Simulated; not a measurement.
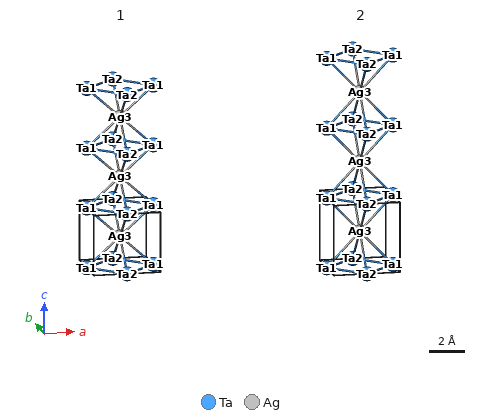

Two geometries of crystalline Ta2Ag (a generated structure, set up in P4/mmm) (coarse preliminary run), drawn at one scale. One is the start of a relaxation, the other its converged end. The picture is a ball-and-stick view of the cell of the calculation, repeated 1 × 1 × 3 with one cell outlined, seen slightly off an axis.

Level of theory: DFT PBE, scalar-relativistic, plane waves, PAW. Set-up: plane-wave cutoff 420 eV; k-point mesh 4 × 4 × 6; occupations gaussian; smearing width 0.1 eV; no spin polarisation; cell and atoms relaxed; force threshold 0.04 eV/Å; at most 70 steps.

**Which geometry has the lower energy?**

Structure 2 is the relaxed one. The atoms keep their places relative to the cell (all moves are under 0.005 Å). Cell: a = b 3.932 → 3.903 Å (−0.7 %), c 3.543 → 4.138 Å (+16.8 %). Volume +15.1 %. Near-neighbour distances that change, for instance: Ta1–Ag3 2.646 → 2.844 Å, Ta1–Ta2 2.780 → 2.760 Å. The space group stays P4/mmm (No. 123). The energy falls by 0.757 eV per cell of the calculation in 6 accepted moves (8 points after the start). All forces vanish by symmetry, so only the cell relaxes. Pressure: 25.02 GPa at the start and 0.00 GPa at the end. The SCF was repeated twice at an unchanged geometry on a basis and grid sized afresh for the cell, which shifted the energy by 10.1 meV per cell of the calculation at most.

Limits of the set-up: the k-point mesh is coarse for a cell with partly filled bands.

Timing: the PBE cell relaxation behind this (3 atoms in its input) took 23 s of wall time on one thread of Arm Neoverse V1, with a peak memory of 0.35 GiB. Launch command: `dft run input.yaml --threads 1 --pin off --max-ram 2560MiB --backend cpu --events-out ev --progress --plain --runs-dir out`. The host was shared, so the time is rough. The program was a development build.
